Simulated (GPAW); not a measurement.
# F K ELNES/XANES of KCdF3 (Pm-3m) from DFT, part 2 of 3

What does one-electron theory with a core hole give for the F K edge of KCdF3 (Pm-3m)?

GPAW 26.7.0; X-ray absorption from dipole matrix elements to empty bands, plane-wave PAW LDA.

So far. Step 2 (Ground state of the crystal): The mesh shows a gap of 2.74 eV, so the hole is first treated in a charged cell, without the excited electron. Step 3 (Spectrum without a core hole, F atom 3): Main maxima below 24 eV (height): 2.7 eV (0.97), 3.5 eV (0.94), 6.9 eV (2.57), 9.7 eV (1.55) and 16.6 eV (1.24). A K edge sees empty p states on the absorber.

### Step 5. Spectrum with FCH, F atom 3

The holes are 6.2 Å apart. In GPAW the data set carries the hole's charge, so charge=0 means a charged cell and charge=-1 a neutral one. The excited electron is left out and a uniform background balances the charge. After the field has converged, empty bands are computed with the density fixed and the dipole matrix elements are summed.

File xas.py:

```python
import numpy as np
from ase import Atoms
from ase.parallel import parprint, paropen
from gpaw import GPAW, PW, FermiDirac, Mixer, MixerDif, setup_paths
from gpaw.test import gen
setup_paths.insert(0, '.')
gen('F', name='fch1s', xcname='LDA', corehole=(1, 0, 1), write_xml=True)
from gpaw.mpi import world
world.barrier()

atoms = Atoms('Cd2K2F6',
    cell=[[4.38208902, 0, 4.38208902],
     [0, 4.38208902, 4.38208902],
     [0, -4.38208902, 4.38208902]],
    scaled_positions=[[0.5, 0.25, 0.75],
     [0.5, 0.75, 0.25],
     [0, 0, 0],
     [0, 0.5, 0.5],
     [0.5, 0, 0.5],
     [0.5, 0.5, 0],
     [0.5, 0, 0],
     [0.5, 0.5, 0.5],
     [0, 0.5, 0],
     [0, 0, 0.5]],
    pbc=True)
atoms.calc = calc = GPAW(legacy_gpaw=True, mode=PW(500, force_complex_dtype=True), xc='LDA', setups={4: 'fch1s'},
    kpts={'size': (4, 4, 4), 'gamma': True}, occupations=FermiDirac(0.02),
    charge=0, mixer=Mixer(0.1, 5, 50), maxiter=150,
    convergence={'density': 0.0001, 'eigenstates': 1e-6}, txt='scf.txt')
energy = atoms.get_potential_energy() + calc.get_reference_energy()
ef = calc.get_fermi_level()
out = dict(energy=energy, fermi=ef, forces=atoms.get_forces().tolist())
parprint(f'all-electron energy {energy:.4f} eV, Fermi level {ef:.4f} eV')
ev = np.array([[calc.get_eigenvalues(k, s) for k in range(len(calc.get_ibz_k_points()))] for s in range(calc.get_number_of_spins())])
out['homo'], out['lumo'], out['counts'] = ev[ev < ef].max(), ev[ev > ef].min(), sorted(set((ev < ef).sum((0, 2)).tolist()))
out['filled'] = (ev[:, 0] < ef).sum(1).tolist()

from ase.units import Ha
from gpaw.xas import dipole_matrix_elements
nb = int(calc.get_number_of_electrons() / 2) + 103
top, nb = nb, nb + 8 + nb // 12
nscf = calc.fixed_density(kpts={'size': (5, 5, 5), 'gamma': True}, nbands=nb,
    convergence={'bands': top, 'eigenstates': 5e-3}, maxiter=60, txt='nscf.txt')
cell = atoms.cell.array
ops = [cell.T @ U.T @ np.linalg.inv(cell.T) for U in nscf.wfs.kd.symmetry.op_scc]
filled = [42]  # bands filled in the ground state, by spin
E = np.arange(-6, 34, 0.1)
fwhm = np.interp(E, [4, 25], [0.9, 3.5])
Y, X, zero, highest = 0, 0, 1e9, 1e9
for spin in range(nscf.get_number_of_spins()):
    wfs = nscf.wfs
    mine = wfs.bd.get_slice()  # this rank's bands
    A = dipole_matrix_elements(wfs.setups[4])
    eps = np.zeros((wfs.kd.nibzkpts, nb))
    d = np.zeros((3, A.shape[1], wfs.kd.nibzkpts, nb), complex)
    for kpt in wfs.kpt_u:
        if kpt.s == spin and 4 in kpt.P_ani:
            eps[kpt.k, mine] = kpt.eps_n * Ha
            d[:, :, kpt.k, mine] = (kpt.weight * wfs.nspins / 2) ** 0.5 * np.inner(A, kpt.P_ani[4])
    world.sum(eps)
    world.sum(d)
    T = np.einsum('amkn,bmkn->abkn', d, d.conj()).real
    T = sum(np.einsum('ai,ijkn,bj->abkn', R, T, R) for R in ops) / len(ops)
    empty = np.ones_like(eps, bool) & (np.arange(nb) >= filled[spin])
    zero, highest = min(zero, eps[empty].min()), min(highest, eps[:, top - 1].min())
    lines = [(eps, T, empty)] if spin == 0 else lines + [(eps, T, empty)]
for eps, T, empty in lines:
    f = np.einsum('aakn->akn', T).reshape(3, -1)
    x = eps.ravel() - zero
    w = np.interp(x, E, fwhm) / 2.35482
    g = np.exp(-0.5 * ((E[:, None] - x) / w) ** 2) / (w * (2 * np.pi) ** 0.5)
    Y = Y + (f * empty.ravel()) @ g.T
    X = X + (f * ~empty.ravel()) @ g.T
out.update(E=E.round(2).tolist(), xas=Y.tolist(), xes=X.tolist(), zero=zero, valid=highest - zero, nk=len(eps), nb=nb)
for i in range(0, len(E), 10):
    parprint(f'{E[i]:7.2f}', *(f'{v:10.3e}' for v in Y[:, i]))
import json
with paropen('out.json', 'w') as f:
    json.dump(out, f)
```

Started as:

```sh
OMP_NUM_THREADS=1 mpirun -n 4 gpaw python xas.py
```

Numbers of over 12 decimals in the logs are rounded to 6 here.

Log:

```text
Input parameters:
  convergence: {density: 0.0001,
                eigenstates: 1e-06}
  kpts: {gamma: True,
         size: (4, 4, 4)}
  maxiter: 150
  mixer: {backend: pulay,
          beta: 0.1,
          method: separate,
          nmaxold: 5,
          weight: 50}
  mode: {ecut: 500.0,
         force_complex_dtype: True,
         name: pw}
  occupations: {fixmagmom: False,
                name: fermi-dirac,
                width: 0.02}
  setups: {4: fch1s}

Initialize ...

[... PAW data sets ...]

Reference energy: -352243.705134  # eV

Spin-paired calculation

[... convergence settings ...]
Symmetries present (total): 8
  [... symmetry matrices ...]

64 k-points: 4 x 4 x 4 Monkhorst-Pack grid + [1/8,1/8,1/8]
18 k-points in the irreducible part of the Brillouin zone
       k-points in crystal coordinates                weights
   0:     0.00000000    0.00000000    0.00000000          1/64
   1:     0.25000000   -0.25000000   -0.25000000          2/64
   2:     0.25000000   -0.25000000    0.25000000          2/64
   3:     0.25000000    0.00000000    0.00000000          4/64
   4:     0.25000000    0.00000000    0.25000000          4/64
   5:     0.25000000    0.25000000   -0.25000000          2/64
   6:     0.25000000    0.25000000    0.00000000          4/64
   7:     0.25000000    0.25000000    0.25000000          2/64
   8:     0.50000000    0.00000000    0.00000000          2/64
   9:     0.50000000    0.00000000    0.25000000          8/64
          ...
  17:     0.50000000    0.50000000    0.50000000          1/64

Wave functions: Plane wave expansion
  Cutoff energy: 500.000 eV
  Number of coefficients (min, max): 4256, 4314
  Pulay-stress correction: 0.000000 eV/Ang^3 (de/decut=0.000000)
  Using FFTW library
  Wavefunction extrapolation:
    Improved wavefunction reuse through dual PAW basis

Occupation numbers: Fermi-Dirac:
  width: 0.0200  # eV

Eigensolver
   Davidson(niter=2)

Densities:
  Coarse grid: 32*32*32 grid
  Fine grid: 64*64*64 grid
  Total Charge: 1.000000

Density mixing:
  Method: separate
  Backend: pulay
  Linear mixing parameter: 0.1
  old densities: 5
  Width of damping distribution: 1.1
  Damping of long wavelength oscillations: 50

[... Hamiltonian set-up ...]
Number of atoms: 10
Number of atomic orbitals: 52
Number of bands in calculation: 52
Number of valence electrons: 84
Bands to converge: occupied

... initialized

Initializing position-dependent things.

Density initialized from atomic densities
Creating initial wave functions:
  52 bands from LCAO basis set

               Cd
              F
            Cd F

        K
          F F
              F

       F
        K

Atomic positions and initial magnetic moments

Positions:
   0 Cd     2.191045   -2.191045    6.573134    ( 0.0000,  0.0000,  0.0000)
   1 Cd     2.191045    2.191045    6.573134    ( 0.0000,  0.0000,  0.0000)
   2 K      0.000000    0.000000    0.000000    ( 0.0000,  0.0000,  0.0000)
   3 K      0.000000    0.000000    4.382089    ( 0.0000,  0.0000,  0.0000)
   4 F      2.191045   -2.191045    4.382089    ( 0.0000,  0.0000,  0.0000)
   5 F      2.191045    2.191045    4.382089    ( 0.0000,  0.0000,  0.0000)
   6 F      2.191045    0.000000    2.191045    ( 0.0000,  0.0000,  0.0000)
   7 F      2.191045    0.000000    6.573134    ( 0.0000,  0.0000,  0.0000)
   8 F      0.000000    2.191045    2.191045    ( 0.0000,  0.0000,  0.0000)
   9 F      0.000000   -2.191045    2.191045    ( 0.0000,  0.0000,  0.0000)

Unit cell:
           periodic     x           y           z      points  spacing
  1. axis:    yes    4.382089    0.000000    4.382089    32     0.1369
  2. axis:    yes    0.000000    4.382089    4.382089    32     0.1581
  3. axis:    yes    0.000000   -4.382089    4.382089    32     0.1581

  Lengths:   6.197210   6.197210   6.197210
  Angles:   90.000000  60.000000  60.000000

Effective grid spacing dv^(1/3) = 0.1725

iter:   1   -69.220163
iter:   2   -66.387506   -1.37  -1.21
iter:   3   -62.611652   -0.61  -1.29
iter:   4   -62.329717   -1.55  -1.48
iter:   5   -62.252551   -1.78  -1.65
iter:   6   -62.212714   -2.04  -2.10
iter:   7   -62.177119   -2.81  -2.31
iter:   8   -62.177261c  -4.28  -2.70
iter:   9   -62.177842c  -4.00  -2.72
iter:  10   -62.177868c  -5.52  -2.62
iter:  11   -62.178941c  -4.85  -2.59
iter:  12   -62.176637c  -4.25  -2.63
iter:  13   -62.175696c  -3.82  -2.81
iter:  14   -62.175864c  -4.05  -3.01
iter:  15   -62.174885c  -4.06  -3.08
iter:  16   -62.174869c  -5.45  -3.67
iter:  17   -62.174824c  -5.73  -3.70
iter:  18   -62.174818c  -6.69c -3.88
iter:  19   -62.174802c  -6.10c -4.00
iter:  20   -62.174801c  -7.14c -4.40c

Converged after 20 iterations.

Dipole moment: (-0.000000, -0.000000, -0.000000) |e|*Ang

Energy contributions relative to reference atoms: (reference = -352243.705134)

Kinetic:        +59.040452
Potential:      -70.981451
External:        +0.000000
XC:             -50.187950
Entropy (-ST):   -0.000000
Local:           -0.045852
SIC:             +0.000000
--------------------------
Free energy:    -62.174801
Extrapolated:   -62.174801

Showing only first 2 kpts
 Kpt  Band  Eigenvalues  Occupancy
  0    40      0.27954    2.00000
  0    41      0.84788    2.00000
  0    42      3.21324    0.00000
  0    43      7.85245    0.00000

  1    40     -0.39864    2.00000
  1    41      0.20354    2.00000
  1    42      5.95269    0.00000
[...]
Fermi level: 1.56697

Gap: 2.364 eV
Transition (v -> c):
  (s=0, k=7, n=41, [0.25, 0.25, 0.25]) -> (s=0, k=0, n=42, [0.00, 0.00, 0.00])
Direct/indirect transitions are different
Direct gap: 2.365 eV
Transition at: (s=0, k=0, n=41, [0.00, 0.00, 0.00])

Forces in eV/Ang:
  0 Cd    0.00000   -0.00000    2.83905
  1 Cd    0.00000   -0.00000   -2.83905
  2 K     0.00000   -0.00000    0.00000
  3 K     0.00000    0.00000    0.00000
  4 F     0.00000    0.00000    0.00000
  5 F     0.00000    0.00000    0.00000
  6 F     0.00000    0.00000   -0.00000
  7 F     0.00000    0.00000    0.00000
  8 F    -0.00000    0.00000    0.00000
  9 F    -0.00000    0.00000    0.00000
Scalar-relativistic atomic LDA calculation for F (Fluorine, Z=9)
Core hole in 1s state (1s occupation: 1.0)
300 radial gridpoints.
|------------------------------------------------|
|------------------------------------------------|
[... the atom generator's iteration count ...]

Energy contributions:
-------------------------
Kinetic:      +73.074518
XC:            -7.529720
Potential:   -138.883139
-------------------------
Total:        -73.338341

state      eigenvalue         ekin         rmax
-----------------------------------------------
1s^1.0 :   -27.508849    38.870947        0.112
2s^2.0 :    -1.877741     5.094802        0.712
2p^5.0 :    -1.212468     4.802793        0.605
-----------------------------------------------
(units: Bohr and Hartree)

Generating PAW setup
Kinetic energy of the core from tauc = 38.910803
Cutoffs:
rc(s)=1.200
rc(p)=1.200
rc(d)=1.200
rc(vbar)=1.080
rc(comp)=1.200
rc(nct)=1.200

Kinetic energy of the core states: 38.870947
Charge: 1.0
Core electrons: 1.0
Valence electrons: 7.0
Pseudo-core charge: 0.000102
Shape function alpha=6.944
Pseudo-electron charge 5.398325
state    eigenvalue         norm
--------------------------------
2s(2) :    -1.877741     1.039630
*s    :    -0.877741
2p(5) :    -1.212468     0.663793
*p    :    -0.212468
*d    :     0.000000
--------------------------------

Diagonalizing with gridspacing h=0.050

state   all-electron     PAW
-------------------------------
2s:      -1.877741    -1.879888
2p:      -1.212468    -1.215269
*d:                   -0.058611
*f:                   -0.013370
-------------------------------
all-electron energy -352305.8799 eV, Fermi level 1.5670 eV
[...]
31.00  2.687e-05  2.687e-05  4.129e-05
  32.00  2.702e-05  2.702e-05  3.152e-05
  33.00  2.749e-05  2.749e-05  2.632e-05
```

It took 69 s on 4 MPI ranks of Intel Xeon Platinum 8488C (Sapphire Rapids), shared host; peak memory 0.42 GiB.

The F K spectrum, F atom 3, full core hole (charged cell) (energy from the lowest empty level; intensity scaled to a mean of 1 over the first 20 eV):

| E (eV) | intensity |
| --- | --- |
| -2.0 | 0.00 |
| -0.5 | 0.00 |
| 1.0 | 0.16 |
| 2.5 | 0.86 |
| 4.0 | 0.84 |
| 5.5 | 2.31 |
| 7.0 | 1.86 |
| 8.5 | 0.98 |
| 10.0 | 1.05 |
| 11.5 | 0.56 |
| 13.0 | 0.30 |
| 14.5 | 0.74 |
| 16.0 | 1.46 |
| 17.5 | 1.26 |
| 19.0 | 0.68 |
| 20.5 | 0.71 |
| 22.0 | 1.09 |
| 23.5 | 1.41 |
| 25.0 | 1.60 |
| 26.5 | 1.62 |
| 28.0 | 1.61 |
| 29.5 | 1.45 |
| 31.0 | 1.15 |

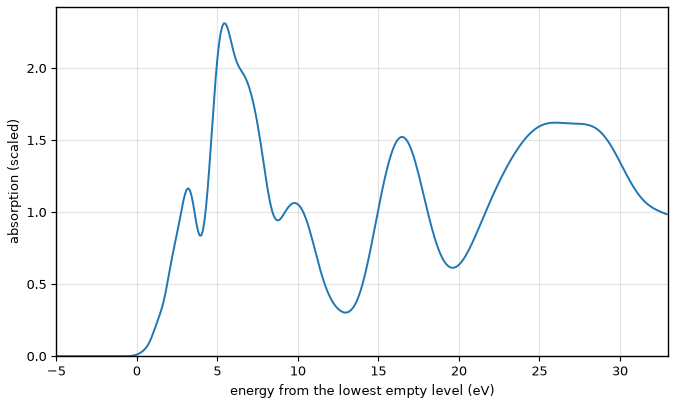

The F K edge, F atom 3, full core hole (charged cell): main maxima at 3.2, 5.4 and 16.5 eV.

Main maxima below 24 eV (height): 3.2 eV (1.17), 5.4 eV (2.31), 9.8 eV (1.06) and 16.5 eV (1.52). 

The hole costs E(hole) − E(ground) = 684.44 eV, and the lowest empty level of the hole cell on the spectrum's mesh lies at 3.21 eV, which puts the zero at 687.65 eV. One term is added: -9.89 eV, since the hole is spin-paired here and a spin-polarised one costs that much less in the free atom (computed apart). The photon energy is then 677.76 eV. The functional and the charged cell's background leave an error in such absolute values: in the free atom LDA prices this hole 4.7 eV below PBE (computed apart), and PBE is itself good to a few eV.

### Step 6. Excitation energy, F atom 3

With the excited electron kept in the cell the system stays neutral, and the energy difference is an excitation energy by itself. In a small cell that electron takes up a good share of the lowest empty band, or all of one, which shifts the value from the true onset.

Changed against the first core-hole run: core hole to XCH, with the smearing that suits a partly filled band.

File scf.py:

```python
import numpy as np
from ase import Atoms
from ase.parallel import parprint, paropen
from gpaw import GPAW, PW, FermiDirac, Mixer, MixerDif, setup_paths
from gpaw.test import gen
setup_paths.insert(0, '.')
gen('F', name='fch1s', xcname='LDA', corehole=(1, 0, 1), write_xml=True)
from gpaw.mpi import world
world.barrier()

atoms = Atoms('Cd2K2F6',
    cell=[[4.38208902, 0, 4.38208902],
     [0, 4.38208902, 4.38208902],
     [0, -4.38208902, 4.38208902]],
    scaled_positions=[[0.5, 0.25, 0.75],
     [0.5, 0.75, 0.25],
     [0, 0, 0],
     [0, 0.5, 0.5],
     [0.5, 0, 0.5],
     [0.5, 0.5, 0],
     [0.5, 0, 0],
     [0.5, 0.5, 0.5],
     [0, 0.5, 0],
     [0, 0, 0.5]],
    pbc=True)
atoms.calc = calc = GPAW(legacy_gpaw=True, mode=PW(500, force_complex_dtype=True), xc='LDA', setups={4: 'fch1s'},
    kpts={'size': (4, 4, 4), 'gamma': True}, occupations=FermiDirac(0.04),
    charge=-1, mixer=Mixer(0.1, 5, 50), maxiter=150,
    convergence={'density': 0.0001, 'eigenstates': 1e-6}, txt='scf.txt')
energy = atoms.get_potential_energy() + calc.get_reference_energy()
ef = calc.get_fermi_level()
out = dict(energy=energy, fermi=ef, forces=atoms.get_forces().tolist())
parprint(f'all-electron energy {energy:.4f} eV, Fermi level {ef:.4f} eV')
ev = np.array([[calc.get_eigenvalues(k, s) for k in range(len(calc.get_ibz_k_points()))] for s in range(calc.get_number_of_spins())])
out['homo'], out['lumo'], out['counts'] = ev[ev < ef].max(), ev[ev > ef].min(), sorted(set((ev < ef).sum((0, 2)).tolist()))
out['filled'] = (ev[:, 0] < ef).sum(1).tolist()
import json
with paropen('out.json', 'w') as f:
    json.dump(out, f)
```

Started as:

```sh
OMP_NUM_THREADS=1 mpirun -n 4 gpaw python scf.py
```

Log:

```text
Input parameters:
  charge: -1
  convergence: {density: 0.0001,
                eigenstates: 1e-06}
  kpts: {gamma: True,
         size: (4, 4, 4)}
  maxiter: 150
  mixer: {backend: pulay,
          beta: 0.1,
          method: separate,
          nmaxold: 5,
          weight: 50}
  mode: {ecut: 500.0,
         force_complex_dtype: True,
         name: pw}
  occupations: {fixmagmom: False,
[...]
2s(2) :    -1.877741     1.039630
*s    :    -0.877741
2p(5) :    -1.212468     0.663793
*p    :    -0.212468
*d    :     0.000000
--------------------------------

Diagonalizing with gridspacing h=0.050

state   all-electron     PAW
-------------------------------
2s:      -1.877741    -1.879888
2p:      -1.212468    -1.215269
*d:                   -0.058611
*f:                   -0.013370
-------------------------------
all-electron energy -352301.3787 eV, Fermi level 5.2036 eV
[key lines of the parts left out:]
Converged after 15 iterations.
Dipole moment: (-0.000000, 0.000000, -0.000000) |e|*Ang
Free energy:    -57.677365
Fermi level: 5.20357
```

Elapsed: 20 s, on 4 MPI ranks; peak memory 0.26 GiB; 78 s of CPU time.

The total-energy difference is 688.94 eV. With the free-atom term of -9.89 eV for this edge, the photon energy is 679.05 eV.

### Step 7. Spectrum with HCH, F atom 3

The holes are 6.2 Å apart. The data set carries half a charge, which charge=0 leaves uncompensated but for the background. Half a hole is Slater's transition state, a compromise that weakens the attraction. After the field has converged, empty bands are computed with the density fixed and the dipole matrix elements are summed.

Changed against the first core-hole run: core hole from full to half.

Changes to xas.py since step 5:

```diff
@@ -6,3 +6,3 @@
 setup_paths.insert(0, '.')
-gen('F', name='fch1s', xcname='LDA', corehole=(1, 0, 1), write_xml=True)
+gen('F', name='hch1s', xcname='LDA', corehole=(1, 0, 0.5), write_xml=True)
 from gpaw.mpi import world
@@ -25,3 +25,3 @@
     pbc=True)
-atoms.calc = calc = GPAW(legacy_gpaw=True, mode=PW(500, force_complex_dtype=True), xc='LDA', setups={4: 'fch1s'},
+atoms.calc = calc = GPAW(legacy_gpaw=True, mode=PW(500, force_complex_dtype=True), xc='LDA', setups={4: 'hch1s'},
     kpts={'size': (4, 4, 4), 'gamma': True}, occupations=FermiDirac(0.02),
```

Started as:

```sh
OMP_NUM_THREADS=1 mpirun -n 4 gpaw python xas.py
```

Log:

```text
Input parameters:
  convergence: {density: 0.0001,
                eigenstates: 1e-06}
  kpts: {gamma: True,
         size: (4, 4, 4)}
  maxiter: 150
  mixer: {backend: pulay,
          beta: 0.1,
          method: separate,
          nmaxold: 5,
          weight: 50}
  mode: {ecut: 500.0,
         force_complex_dtype: True,
         name: pw}
  occupations: {fixmagmom: False,
                name: fermi-dirac,
[...]
*p    :     0.221090
*d    :     0.000000
--------------------------------

Diagonalizing with gridspacing h=0.050

state   all-electron     PAW
-------------------------------
2s:      -1.456448    -1.458345
2p:      -0.778910    -0.781392
*d:                    0.001853
*f:                    0.033773
-------------------------------
all-electron energy -352657.4393 eV, Fermi level 1.7272 eV
[...]
32.00  2.975e-05  2.975e-05  4.499e-05
  33.00  2.991e-05  2.991e-05  3.624e-05
[key lines of the parts left out:]
Converged after 14 iterations.
Dipole moment: (-0.000000, 0.000000, -0.000000) |e|*Ang
Free energy:    -50.847468
Fermi level: 1.72720
```

Wall time 63 s (4 MPI ranks); peak memory 0.42 GiB; 4.2 min of CPU time.

| E (eV) | first run | this run |
| --- | --- | --- |
| -2.0 | 0.00 | 0.00 |
| -1.0 | 0.00 | 0.00 |
| 0.0 | 0.01 | 0.01 |
| 1.0 | 0.16 | 0.15 |
| 2.0 | 0.57 | 0.53 |
| 3.0 | 1.13 | 0.98 |
| 4.0 | 0.84 | 0.86 |
| 5.0 | 2.06 | 1.72 |
| 6.0 | 2.12 | 2.14 |
| 7.0 | 1.86 | 2.19 |
| 8.0 | 1.25 | 1.31 |
| 9.0 | 0.96 | 1.22 |
| 10.0 | 1.05 | 1.27 |
| 11.0 | 0.76 | 0.85 |
| 12.0 | 0.41 | 0.45 |
| 13.0 | 0.30 | 0.30 |
| 14.0 | 0.49 | 0.46 |
| 15.0 | 1.02 | 0.91 |
| 16.0 | 1.46 | 1.31 |
| 17.0 | 1.45 | 1.31 |
| 18.0 | 1.03 | 0.96 |
| 19.0 | 0.68 | 0.65 |
| 20.0 | 0.63 | 0.59 |
| 21.0 | 0.83 | 0.72 |
| 22.0 | 1.09 | 0.90 |
| 23.0 | 1.32 | 1.05 |
| 24.0 | 1.49 | 1.17 |
| 25.0 | 1.60 | 1.30 |
| 26.0 | 1.62 | 1.39 |
| 27.0 | 1.62 | 1.46 |
| 28.0 | 1.61 | 1.52 |
| 29.0 | 1.53 | 1.51 |
| 30.0 | 1.35 | 1.38 |
| 31.0 | 1.15 | 1.18 |
| 32.0 | 1.03 | 1.03 |

Against the first run the r.m.s. difference is 14 %. The highest intensity below 16 eV goes from 5.4 eV (2.31) to 6.6 eV (2.30).

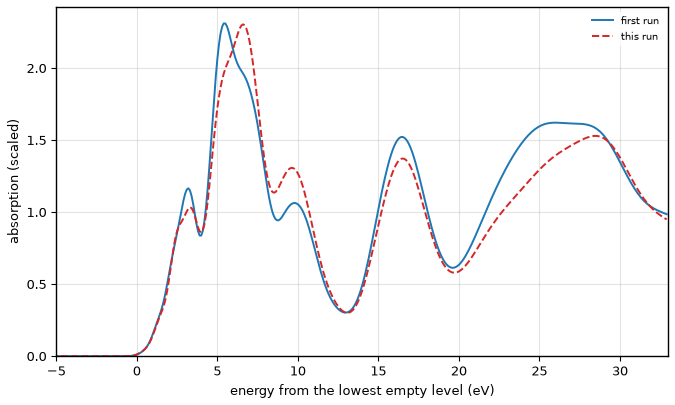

The effect of the change (core hole from full to half).

(Part 2 of 3 ends here.)

[Banner, clock and machine lines of the logs are left out without a mark of their own.]

[Logs are printed without paths, hosts, clocks, repeated set-up lines and the standing remarks that a program may print on its own settings, such as how far it seeks lower states.]

[Hosts, paths, dates, database ids (printed as entryN), source tags and the programs' standing remarks are cut or masked in the printed files.]

[Lists of maxima count a maximum above −3 eV only where it reaches 4 % of the highest in the window and stands out from its surroundings by 2 % of it (1.5 % where it reaches 55 %); shoulders and weaker maxima are passed over, and of the rest the first, up to two pre-edge ones and the few strongest are named.]
